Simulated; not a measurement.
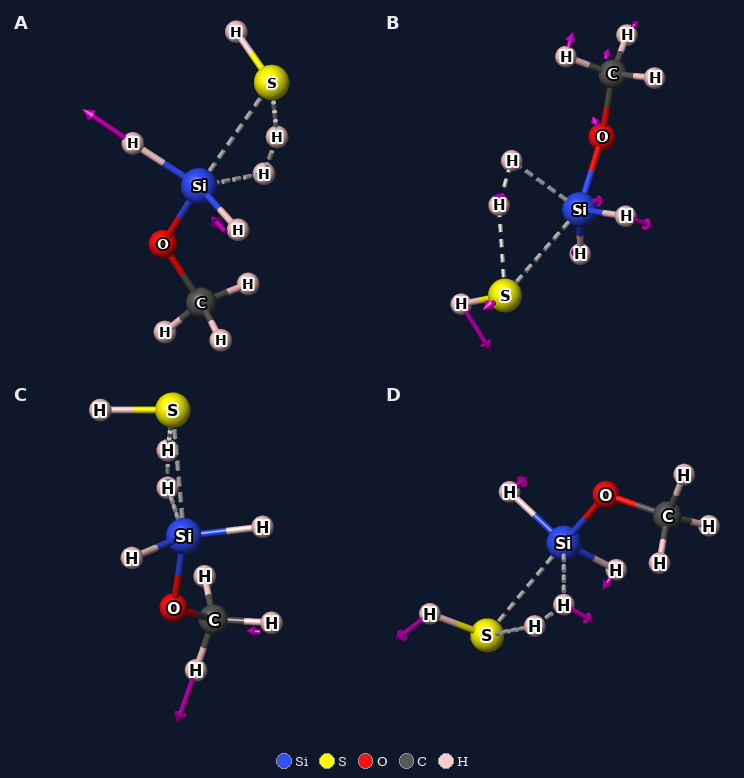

4 normal modes of one molecule or complex, as arrows. Broken sticks mark bonds that form or break. Harmonic vibrations computed with RKS PBE0-D4/def2-TZVP at a stationary point of the same level. It is a saddle point of order 1.

Match the panels to the wavenumbers 284 cm⁻¹, 547 cm⁻¹, 2289 cm⁻¹, 3123 cm⁻¹.

A: 2289 cm⁻¹
B: 284 cm⁻¹
C: 3123 cm⁻¹
D: 547 cm⁻¹

Timing: a run of the PBE0-D4/def2-TZVP vibrational analysis behind this (12 atoms in its input) took 2.5 min of wall time on 4 threads of Arm Neoverse V1. The host was shared, so the time is rough. The program was a development build.
